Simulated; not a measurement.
# LaP (Pm-3m): seeking the equilibrium cell

Aim: the volume at which the pressure of LaP (Pm-3m) vanishes.

Method: DFT PBEsol, scalar-relativistic, plane waves, PAW.

## 1. The system as given

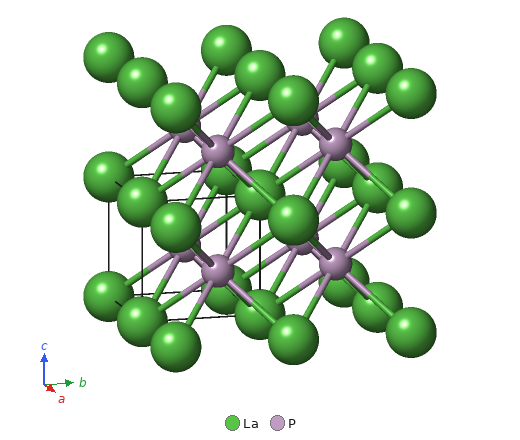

The starting structure, seen slightly off an axis (lanthanum green, phosphorus pink). 2×2×2 cells are drawn. Atoms on the faces are drawn again on the opposite ones.

Coordinates:

```xyz
2
Lattice="3.6372 0.0000 0.0000 0.0000 3.6372 0.0000 0.0000 0.0000 3.6372" Properties=species:S:1:pos:R:3 pbc="T T T"
La    0.0000    0.0000    0.0000
P     1.8186    1.8186    1.8186
```

## 2. First run, at the start cell

input.yaml

```yaml
crystal:
  lattice:
    - [3.63717847, 0.0, 0.0]
    - [0.0, 3.63717847, 0.0]
    - [0.0, 0.0, 3.63717847]
  atoms:
    - { symbol: La, position: [0.0, 0.0, 0.0] }
    - { symbol: P, position: [0.5, 0.5, 0.5] }
basis:
  ecutwfc: 420
  ecutrho_ratio: 4
kpoints:
  mp_grid: { grid: [10, 10, 10] }
hamiltonian:
  xc: pbesol
scf:
  occupations: { method: gaussian, width: 0.05 }
output:
  forces: true
  stress: true
  eigenvalues: true
```

The run is started by

```bash
$ dft run input.yaml --threads 1 --pin off --max-ram 2560MiB --backend cpu --events-out ev --progress --plain --runs-dir out
```

The log of the run (excerpt; [...] marks lines left out):

```text
Warning: RAYON_NUM_THREADS=1 ignored (pool sized by the plan → 1); use --threads N
[...]
Pseudopotentials: kind: paw
Pseudopotential: La, paw, valence charge 11, recommended cutoff 420 eV (normal), La.paw
Pseudopotential: P, paw, valence charge 5, recommended cutoff 420 eV (normal), P.paw
Functional definition: PBEsol
[...]
Crystal: 2 atoms, lattice volume = 48.116 Å³
Basis set: ecut = 420 eV, 925 PW (Γ), exchange–correlation on 50×50×50 points (8 copies of the dense FFT grid, shifted against one another)
Bands: 12, of which v1, the nominal top of the filled ones, is band 8 counted from 1 (7 counted from 0)
Symmetry: 48 space group operations
Space group: Pm-3m (ITA 221), of the structure as read, at distance tolerance 3.6e-5 Å
k-points: 56 of 1000
[...]
SCF iter   1: F=—  HF=-6903.771636 eV  |F-HF|=—  |Δ(HF+E_count)|=         —  Δρ=4.62e-3  dr2=7.03e-3  ethr=1.77e-3  ⟨swp⟩=4.8  Hψ=3633  notcnv=0
[...]
SCF iter   6: F=-6903.770817 eV  HF=-6903.770817 eV  |F-HF|=5.63e-8  |Δ(HF+E_count)|=   4.10e-7  Δρ=9.47e-6  dr2=7.27e-8  ethr=6.25e-10  ⟨swp⟩=5.4  Hψ=3833  notcnv=0
[...]
SCF converged after 6 iterations
Free energy (F): -6903.770817 eV
[...]
E sigma→0 (E₀):  -6903.770100 eV
Entropy (-TS):   -0.001434 eV (-0.717 meV/atom)
Fermi energy:    11.255242 eV
[...]
--- Forces (eV/Å), atoms counted from 1 ---
  atom   1  La     0.00000000    -0.00000000    -0.00000000
  atom   2  P      0.00000000    -0.00000000     0.00000000
[...]
--- Stress (GPa, compression-positive) ---
       -3.033164       0.000000       0.000000
        0.000000      -3.033164       0.000000
        0.000000       0.000000      -3.033164
  P = ⅓ Tr σ = -3.0332 GPa (-30.332 kbar)
--- Band table (eV; the first three rows and the last of 56) ---
  k-point 0: bands = ["-21.2442", "-4.5231", "-4.5231", "-4.5231", "1.1573", "10.4010", "10.4010", "11.4423", "11.4423", "11.4423", "13.5264", "13.5264"]
[...]
```

Run time: 3.3 s. Hardware: 1 thread of Arm Neoverse V1, shared host; peak memory 0.32 GiB.

Read off: volume 24.058 Å³/atom, pressure -3.03 GPa, a metal on this mesh.

## 3. Volume adjusted, run 2

Changes to input.yaml since step 2:

```diff
@@ -2,5 +2,5 @@
   lattice:
-    - [3.63717847, 0.0, 0.0]
-    - [0.0, 3.63717847, 0.0]
-    - [0.0, 0.0, 3.63717847]
+    - [3.6124954357, 0.0, 0.0]
+    - [0.0, 3.6124954357, 0.0]
+    - [0.0, 0.0, 3.6124954357]
   atoms:
```

The run is started by

```bash
$ dft run input.yaml --threads 1 --pin off --max-ram 2560MiB --backend cpu --events-out ev --progress --plain --runs-dir out
```

The log of the run (excerpt; [...] marks lines left out):

```text
Warning: RAYON_NUM_THREADS=1 ignored (pool sized by the plan → 1); use --threads N
[...]
Pseudopotentials: kind: paw
Pseudopotential: La, paw, valence charge 11, recommended cutoff 420 eV (normal), La.paw
Pseudopotential: P, paw, valence charge 5, recommended cutoff 420 eV (normal), P.paw
Functional definition: PBEsol
[...]
Crystal: 2 atoms, lattice volume = 47.144 Å³
Basis set: ecut = 420 eV, 925 PW (Γ), exchange–correlation on 50×50×50 points (8 copies of the dense FFT grid, shifted against one another)
Bands: 12, of which v1, the nominal top of the filled ones, is band 8 counted from 1 (7 counted from 0)
Symmetry: 48 space group operations
Space group: Pm-3m (ITA 221), of the structure as read, at distance tolerance 3.6e-5 Å
k-points: 56 of 1000
[...]
SCF iter   1: F=—  HF=-6903.785755 eV  |F-HF|=—  |Δ(HF+E_count)|=         —  Δρ=4.64e-3  dr2=6.93e-3  ethr=1.77e-3  ⟨swp⟩=4.8  Hψ=3561  notcnv=0
[...]
SCF iter   7: F=-6903.784891 eV  HF=-6903.784891 eV  |F-HF|=9.99e-9  |Δ(HF+E_count)|=   3.59e-8  Δρ=3.39e-6  dr2=1.18e-8  ethr=6.25e-10  ⟨swp⟩=3.0  Hψ=2556  notcnv=0
[...]
SCF converged after 7 iterations
Free energy (F): -6903.784891 eV
[...]
E sigma→0 (E₀):  -6903.784206 eV
Entropy (-TS):   -0.001371 eV (-0.686 meV/atom)
Fermi energy:    11.530972 eV
[...]
--- Forces (eV/Å), atoms counted from 1 ---
  atom   1  La    -0.00000000    -0.00000000    -0.00000000
  atom   2  P      0.00000000     0.00000000     0.00000000
[...]
--- Stress (GPa, compression-positive) ---
       -1.576629      -0.000000       0.000000
        0.000000      -1.576629       0.000000
        0.000000       0.000000      -1.576629
  P = ⅓ Tr σ = -1.5766 GPa (-15.766 kbar)
--- Band table (eV; the first three rows and the last of 56) ---
  k-point 0: bands = ["-20.9125", "-4.1752", "-4.1752", "-4.1752", "1.3766", "10.6332", "10.6332", "11.7452", "11.7452", "11.7452", "13.8731", "13.8731"]
[...]
```

Wall time 3 s (1 thread of Arm Neoverse V1, shared host); peak memory 0.32 GiB.

In short: volume 23.572 Å³/atom, pressure -1.58 GPa, a metal on this mesh.

## 4. Volume adjusted, run 3

Changes to input.yaml since step 3:

```diff
@@ -2,5 +2,5 @@
   lattice:
-    - [3.6124954357, 0.0, 0.0]
-    - [0.0, 3.6124954357, 0.0]
-    - [0.0, 0.0, 3.6124954357]
+    - [3.5882746214, 0.0, 0.0]
+    - [0.0, 3.5882746214, 0.0]
+    - [0.0, 0.0, 3.5882746214]
   atoms:
```

The run is started by

```bash
$ dft run input.yaml --threads 1 --pin off --max-ram 2560MiB --backend cpu --events-out ev --progress --plain --runs-dir out
```

The log of the run (excerpt; [...] marks lines left out):

```text
Warning: RAYON_NUM_THREADS=1 ignored (pool sized by the plan → 1); use --threads N
[...]
Pseudopotentials: kind: paw
Pseudopotential: La, paw, valence charge 11, recommended cutoff 420 eV (normal), La.paw
Pseudopotential: P, paw, valence charge 5, recommended cutoff 420 eV (normal), P.paw
Functional definition: PBEsol
[...]
Crystal: 2 atoms, lattice volume = 46.202 Å³
Basis set: ecut = 420 eV, 895 PW (Γ), exchange–correlation on 48×48×48 points (8 copies of the dense FFT grid, shifted against one another)
Bands: 12, of which v1, the nominal top of the filled ones, is band 8 counted from 1 (7 counted from 0)
Symmetry: 48 space group operations
Space group: Pm-3m (ITA 221), of the structure as read, at distance tolerance 3.6e-5 Å
k-points: 56 of 1000
[...]
SCF iter   1: F=—  HF=-6903.790447 eV  |F-HF|=—  |Δ(HF+E_count)|=         —  Δρ=4.69e-3  dr2=7.03e-3  ethr=1.77e-3  ⟨swp⟩=4.6  Hψ=3570  notcnv=0
[...]
SCF iter   7: F=-6903.789639 eV  HF=-6903.789639 eV  |F-HF|=2.00e-9  |Δ(HF+E_count)|=   3.24e-8  Δρ=2.09e-6  dr2=2.82e-9  ethr=6.25e-10  ⟨swp⟩=5.9  Hψ=3294  notcnv=0
[...]
SCF converged after 7 iterations
Free energy (F): -6903.789639 eV
[...]
E sigma→0 (E₀):  -6903.789015 eV
Entropy (-TS):   -0.001249 eV (-0.624 meV/atom)
Fermi energy:    11.806244 eV
[...]
--- Forces (eV/Å), atoms counted from 1 ---
  atom   1  La    -0.00000000     0.00000000    -0.00000000
  atom   2  P      0.00000000     0.00000000     0.00000000
[...]
--- Stress (GPa, compression-positive) ---
       -0.010650       0.000000       0.000000
        0.000000      -0.010650      -0.000000
        0.000000       0.000000      -0.010650
  P = ⅓ Tr σ = -0.0106 GPa (-0.106 kbar)
--- Band table (eV; the first three rows and the last of 56) ---
  k-point 0: bands = ["-20.5819", "-3.8273", "-3.8273", "-3.8273", "1.5989", "10.8657", "10.8657", "12.0510", "12.0510", "12.0510", "14.2201", "14.2201"]
[...]
```

Wall time 2.5 s (1 thread of Arm Neoverse V1, shared host); peak memory 0.32 GiB.

Read off: volume 23.101 Å³/atom, pressure -0.01 GPa, no gap.

## 5. The runs together

| run | functional | volume (Å³/atom) | pressure (GPa) | energy from the first of its functional (meV/atom) | k mesh |
| --- | --- | --- | --- | --- | --- |
| 1 | PBEsol | 24.058 | -3.03 | 0.0 | 10×10×10 |
| 2 | PBEsol | 23.572 | -1.58 | -7.1 | 10×10×10 |
| 3 | PBEsol | 23.101 | -0.01 | -9.5 | 10×10×10 |

## 6. What came out

| quantity | value |
| --- | --- |
| volume | 23.101 Å³/atom |
| pressure | -0.01 GPa |
| conventional cell | a = 3.588 Å, b = 3.588 Å, c = 3.588 Å, α = 90.00°, β = 90.00°, γ = 90.00° |
| gap on the mesh | none (metal) |

The volume went from 24.06 to 23.10 Å³/atom (-4.0 %), where 0.01 GPa is left.
